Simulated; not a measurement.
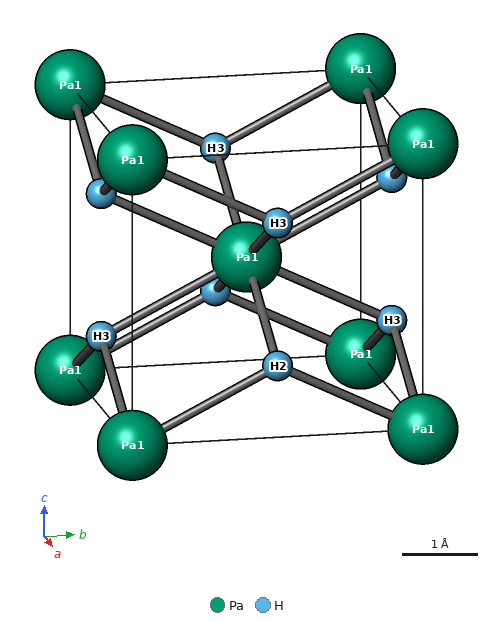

The structure (ball-and-stick view of the cell 2 times as large as that of the calculation, set on its symmetry axes, seen slightly off an axis; atoms are numbered from 1 in the order of the input).

## Band-structure calculation of PaH$_{2}$

System: PaH$_{2}$ (I4/mmm, 3 atoms in the cell).
Method: DFT PBEsol, scalar-relativistic, plane waves, PAW, spin-polarised.

The structure was built on a prototype by a generator; it need not be a known phase. Figures and captions count atoms from 1; the log counts them from 0 in places.

The program's output
```
Pa: projections on atomic orbitals take those of the free atom [Xe 4f14 5d10] 5f2 6s2 6p6 6d1 7s2, of charge +0.00 (hamiltonian.pseudopotentials.projection_atoms); the dataset's partial waves leave at most 6.5e-5 of an orbital's norm unspanned inside its sphere
scf.n_extra_bands = 18 over 8 filled bands (N_el = 15.0): the run solves 26 bands
Engine: dft, aarch64-unknown-linux-gnu
Pseudopotentials: kind: paw
Pseudopotential: Pa, paw, valence charge 13, recommended cutoff 420 eV (normal), Pa.paw
Pseudopotential: H, paw, valence charge 1, recommended cutoff 420 eV (normal), H.paw
Functional definition: PBEsol
  exchange = pbesol_x
  correlation = pbesol_c
Crystal: 3 atoms, lattice volume = 31.993 Å³
Basis set: ecut = 420 eV, 627 PW (Γ), exchange–correlation on 48×48×48 points (8 copies of the dense FFT grid, shifted against one another)
Bands: 26, of which v1, the nominal top of the filled ones, is band 8 counted from 1 (7 counted from 0)
Symmetry: 16 space group operations
Space group: I4/mmm (ITA 139), of the structure as read, at distance tolerance 3.2e-5 Å
Magnetic group: BNS 139.531 (UNI 1191), of the structure as read, at distance tolerance 3.2e-5 Å
k-points: 163 of 1728
Non-local potential: Pa, projectors of the file, l = 0: 3, l = 1: 2, l = 2: 2, l = 3: 3
Non-local potential: H, projectors of the file, l = 0: 2, l = 1: 1
PAW form: soft (Blöchl's): semilocal exchange-correlation on the pseudo side does not see the compensation charge
PAW frozen core: Pa, regenerated for the run's functional, and the local potential with it (the file was generated under x = pbe(κ = 0.804, μ = 0.2195149727645171), c = pbe(β = 0.06672455060314922))
PAW one-centre angular grid: Pa, 590 points (default); XC on 64 Gauss nodes
PAW one-centre angular grid: H, 110 points (default); XC on 64 Gauss nodes
Initial density: read from a saved state, or passed on in memory by an earlier SCF of this step, an earlier step, the calling program or the single point that the run made first
Starting moments: Σ|m| = 0.05 μB on 1 of 3 sites; this step starts from the density that it was given
Initial wavefunctions: pseudopotential atomic-orbital guess
Functional: x = pbesol(κ = 0.804, μ = 0.12345679012345678), c = pbesol(β = 0.046)
iter 1 solved again at ethr=6.50e-8 eV; its pass at ethr=3.10e-3 eV (dr2=9.75e-6 eV) is discarded
SCF iter   1: F=—  HF=-13499.100461 eV  |F-HF|=—  |Δ(HF+E_count)|=         —  Δρ=1.75e-7 (↑1.75e-7 ↓1.75e-7)  dr2=3.79e-11  dr2_m=4.87e-16  M=0.000 μB ∫|m|=0.000 μB  β_m=0.30  ethr=6.50e-8  ⟨swp⟩=3.1  Hψ=67569  notcnv=0
eigensolver tolerance schedule: the retry pair's looser diagonalisation over-reported the residual by 256923.42 of it (diagonalisation noise at an unbounded share of the residual, at the tolerance the schedule requests for it); recorded, not acted on — ethr = c·dr2/N_el stays at c = 1.0e-1
preconditioner: auto → Kerker (q_TF=auto, 2.405 Å⁻¹)  [metal: Δε(μ)=0.025 eV  Ē_g=19.541 eV  σ=0.050 eV  W_gap=0.27  n_scr=12 (ndim 8)  ℏωp=23.7 eV  f_vac=0.000  D(μ)=2.36/eV (n_scr^D=18)]
spin=Collinear: Kerker preconditioning applied to the charge; magnetization (m = ρ↑ − ρ↓) channel mixes plain (no charge-response kernel on spin).
SCF iter   2: F=-13499.100461 eV  HF=-13499.100461 eV  |F-HF|=1.09e-11  |Δ(HF+E_count)|=   4.70e-8  Δρ=1.12e-7 (↑1.12e-7 ↓1.10e-7)  dr2=1.56e-11  dr2_m=2.89e-16  M=0.000 μB ∫|m|=0.000 μB  ethr=1.00e-12  ⟨swp⟩=9.2  Hψ=33928  notcnv=0
WARN: the starting moments were not kept: the SCF closed with an absolute magnetisation of 1.1e-8 μB, where they sum to 0.05 μB in size (1 site). That is at most 0.1 of that sum. Measured as dr2_m measures the in/out step, that magnetisation stands 6.2e-17 eV from none, at or under the dr2_threshold of 1.0e-7 eV: it is no larger than a step whose dr2_m would equal this threshold. The system may hold no moment; this SCF shows only that its start led to no more than that. This SCF took its magnetisation from a saved state (the deck's checkpoint.read, a session's seed or a resume), or from the single point or search that the run made first, and not from the starting moments. Where the run's atoms have moved since that state, how it is taken is a key of its own (checkpoint.density_extrapolation: follow_atoms, where typed, takes the whole of its magnetisation to them with its atoms, but for some exceptions; the density_extrapolation keyword of a session's seed is the same key). To be rid of a resumed run's state, run its deck in a fresh run directory. To be rid of the state of a single point that the run made first, give starting moments in the input or, where a deck that gives them still makes one, type scf.lower_state_search: off. To try another start, run it without that state.
SCF 1 converged in 2 iterations: F = -13499.100461 eV  dr2 = 1.56e-11
  greatest PAW one-centre occupation: 0.985 electrons in one spin orbital (limit 2), on the Pa atom at site 0 (counted from 0), in its partial waves of l = 0
NSCF: frozen V_eff on 115 k-points
NSCF: frozen V_eff on 480 k-points
SCF converged after 2 iterations
Magnetization: 0.0000 μB (7.5000 up, 7.5000 down)
Absolute magnetization: 0.0000 μB (∫|ρ↑−ρ↓|, with the PAW one-centre terms)
Spin contamination: 0.0000 ħ² per cell (⟨S²⟩ above its minimum at these occupations)
Per-site moments (μB) at R_I (Å): [(7.617904547614313e-9, 0.9229611572241581), (2.0461214540299321e-10, 0.82205704230375), (2.046121387974696e-10, 0.82205704230375)]
Free energy (F): -13499.100461 eV
Harris-Foulkes:  -13499.100461 eV  (|F-HF|=1.09e-11)
Internal energy: -13499.097512 eV  (E = F + TS)
E sigma→0 (E₀):  -13499.098986 eV
Entropy (-TS):   -0.002949 eV (-0.983 meV/atom)
Fermi energy:    16.188782 eV
--- Per-component energies (eV) ---
  E_band       = 25.239062
  E_kinetic    = 278.472864
  E_local      = -354.622670  (includes V_loc(G=0)·N_el)
  E_nonlocal   = 192.209605
  E_hartree    = 108.021411
  E_xc         = -253.906958
  E_vxc        = -204.645879  (∫ρ·V_xc dr)
  E_paw        = -12280.358735  (= ΣΔE_a)
  E_vpaw       = -102.215331  (= ΣTr[D̂ρ^β])
  E_aug_tail   = -0.002427  (compensation charges beyond the density's cutoff)
  E_ewald      = -1189.068365
  E_core_change = 0.157762  (= ΣΔE_core)
  E_smearing   = -0.002949  (= −TS)
  E_closure    = 0.000000  (closes the sum)
  Σ components = -13499.100461   (vs F -13499.100461, Δ=0.00e0)
--- Forces (eV/Å), atoms counted from 1 ---
  atom   1  Pa    -0.00000000    -0.00000000    -0.00000000
  atom   2  H      0.00000000     0.00000000    -0.00000000
  atom   3  H     -0.00000000     0.00000000     0.00000000
  max |Σ_I F_I| component: 1.08e-19 eV/Å
--- Stress (GPa, compression-positive) ---
        0.000751       0.000000       0.000000
        0.000000       0.000751      -0.000000
        0.000000       0.000000      -0.001555
  P = ⅓ Tr σ = -0.0000 GPa (-0.000 kbar)
--- Band table (eV; the first three rows and the last of 326) ---
  k-point 0 ↑: bands = ["-25.8638", "-1.4032", "-1.4032", "-1.2076", "7.4226", "12.9213", "16.1023", "16.1023", "16.8546", "16.8546", "17.2368", "17.6324", "17.6324", "17.7792", "18.2082", "19.0071", "19.1327", "21.2192", "28.0984", "28.0984", "29.7975", "34.2992", "37.3248", "37.3248", "38.9578", "39.1862"]
  k-point 1 ↑: bands = ["-25.8502", "-1.6284", "-1.4058", "-1.2575", "7.7751", "12.7789", "15.8567", "16.0946", "16.8294", "16.9089", "17.1623", "17.5399", "17.7846", "17.8541", "18.4491", "19.1886", "19.2071", "21.4950", "28.2875", "28.6726", "29.3098", "32.7439", "36.9704", "38.8462", "39.1437", "40.2094"]
  k-point 2 ↑: bands = ["-25.8128", "-2.1807", "-1.4129", "-1.3909", "8.6930", "12.4340", "15.2847", "16.0818", "16.8038", "17.0205", "17.0389", "17.4004", "17.9079", "17.9933", "19.2660", "19.4698", "19.6293", "22.2775", "28.1016", "28.8448", "30.3034", "30.5838", "36.7857", "38.2298", "40.9928", "42.0906"]
  k-point 162 ↓: bands = ["-25.5162", "-2.8486", "-2.8330", "-2.8330", "8.0381", "13.0641", "14.5806", "16.4123", "16.7894", "16.7894", "17.7687", "17.9072", "17.9072", "19.8538", "23.1569", "23.1569", "23.6998", "24.8491", "24.8491", "27.0218", "32.1729", "35.5526", "37.7498", "37.7821", "42.3832", "42.3832"]
--- Löwdin populations: 3 sites ---
  site symbol       q [e]    m [muB]
     0     Pa     13.1207     0.0000
     1      H      0.9245     0.0000
     2      H      0.9245     0.0000
  spilling = 0.002017 (of n_electrons = 15.000000)
--- Occupation matrices: 1 shell (Löwdin-built; ε = 2.00e-2, provisional) ---
  Pa0 f_5F: site group D4h (4/mmm)
  Pa0 f_5F up     Tr n = 0.8195  λ = 0.053 0.091 0.091 0.107 0.124 0.176 0.176  [xyz 1.00 B1u(1.00) | 4× z3 0.25 Eu(0.50) | 2× xz2 0.34 Eu(1.00)]
  Pa0 f_5F dn     Tr n = 0.8195  λ = 0.053 0.091 0.091 0.107 0.124 0.176 0.176  [xyz 1.00 B1u(1.00) | 4× z3 0.25 Eu(0.50) | 2× xz2 0.34 Eu(1.00)]
  Tr n, λ and their labels are of the run-group-symmetrised matrices; stabiliser: 32 of 32 elements of G0×{1,Θ} (closed), max defect 8.4e-9 at τ = 4.2e-3
```

File populations.tsv
```
# site	symbol	l	j	q_up	q_dn
# orbitals = lowdin
# n_electrons = 15.000000
# spilling = 0.002017
# projection_atom_Pa: [Xe 4f14 5d10] 5f2 6s2 6p6 6d1 7s2
0	Pa	0_6S	-	0.927283	0.927283
0	Pa	0_7S	-	0.232237	0.232237
0	Pa	1_6P	-	2.951792	2.951792
0	Pa	2_6D	-	1.629483	1.629483
0	Pa	3_5F	-	0.819532	0.819532
1	H	0_1S	-	0.462274	0.462274
2	H	0_1S	-	0.462274	0.462274
```

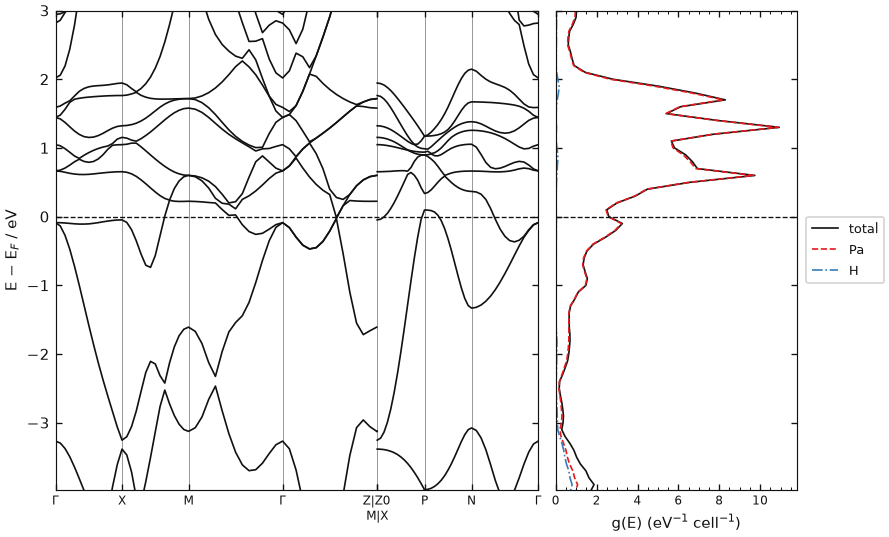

Band structure along Γ–X–M–Γ–Z|Z0–M|X–P–N–Γ and density of states (projected on Löwdin-orthogonalised atomic shells), with energies from the Fermi level. Bands cross the Fermi level: a metal at this level of theory.

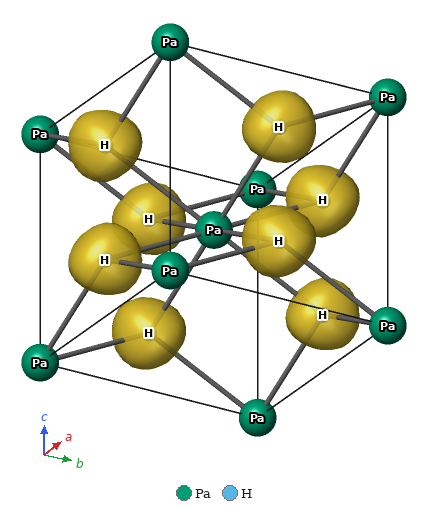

Isosurface of the ELF at 0.8 (yellow), seen at an oblique angle. Only the valence region is drawn (cores and ρ < 0.01 e/Å³ removed). Sticks mark near contacts. The outline is the cell set on symmetry axes. Along the contacts the grid gives the following. Pa–H (2.24 Å): the ELF climbs to about 1 towards the hydrogen, as it does in any bond to H. The plotted fields are those of the smooth pseudo-waves, so they aren't physical inside the PAW spheres.

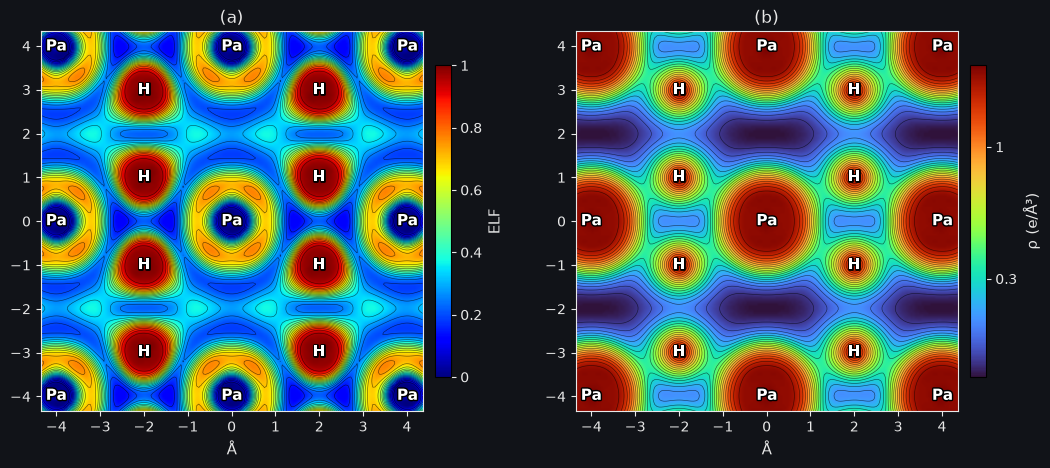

(a) electron localisation function; (b) valence charge density (pseudo) on the (010) plane of the conventional cell. The section cuts through Pa and H sites. Pa–H (2.24 Å): ρ at the midpoint is about 0.62 e/Å³, with its minimum of 0.35 e/Å³ about 1.4 Å from Pa; the ELF climbs to about 1 towards the hydrogen. Away from the nuclei the density in this plane falls to 0.12 e/Å³ at its lowest. The strong features right at Pa lie inside the PAW spheres (semicore, d or f shells) and say nothing about bonding.

This output came from the following input.

The input
```yaml
crystal:
  lattice:
    - [-2.0033585795, 2.0033585795, 1.9928655571]
    - [2.0033585795, -2.0033585795, 1.9928655571]
    - [2.0033585795, 2.0033585795, -1.9928655571]
  atoms:
    - { symbol: Pa, position: [0.0, 0.0, 0.0], spin: 0.05 }
    - { symbol: H, position: [0.75, 0.25, 0.5] }
    - { symbol: H, position: [0.25, 0.75, 0.5] }
basis:
  ecutwfc: 420
  ecutrho_ratio: 4
kpoints:
  mp_grid: { grid: [12, 12, 12] }
  band_path:
    path:
      - [[0.0, 0.0, 0.0], [0.0, 0.0, 0.5], [-0.5, 0.5, 0.5], [0.0, 0.0, 0.0], [0.497388, 0.497388, -0.497388]]
      - [[-0.497388, 0.502612, 0.497388], [-0.5, 0.5, 0.5]]
      - [[0.0, 0.0, 0.5], [0.25, 0.25, 0.25], [0.0, 0.5, 0.0], [0.0, 0.0, 0.0]]
    npoints: 14
hamiltonian:
  xc: pbesol
scf:
  occupations: { method: gaussian, width: 0.05 }
  lower_state_search: "off"
  n_extra_bands: 18
output:
  forces: true
  stress: true
  eigenvalues: true
  populations: true
  hubbard: { sites: [{ species: Pa, l: f }] }
  dos: { projected: true, de: 0.02, nscf_kmesh: { grid: [18, 18, 18] } }
  bader: false
  write_density: true
  write_potential: true
  elf: true
  volumetric_format: npy
magnetization:
  spin_polarized: true
checkpoint:
  read: start.run
  write: ck
  compress: false
  write_wavefunctions: false
  write_every: 100000
```

Launched with:
```bash
dft run input.yaml --threads 4 --pin off --max-ram 4096MiB --backend cpu --events-out ev --progress --plain --runs-dir out
```

Summary

```csv
quantity,value
outcome,converged
space group (tolerance 0.01 Å),I4/mmm (139)
electrons treated,15
free energy,−13499.1005 eV
Fermi energy,16.189 eV
gap on the k-point mesh,none (metallic)
net moment of the cell,0.00 μB
integrated absolute moment,0.00 μB
pressure,0.00 GPa
largest force (length of the vector),under 0.001 eV/Å
hardware,"4 threads of Arm Neoverse N1, 16 GiB of memory available, shared host"
wall time,17 s (CPU time 65 s)
peak memory,0.67 GiB
```

Notes

The program warns: starting moments were lost or changed; no lower state was ruled out. Spin–orbit coupling is left out, which matters for Pa.
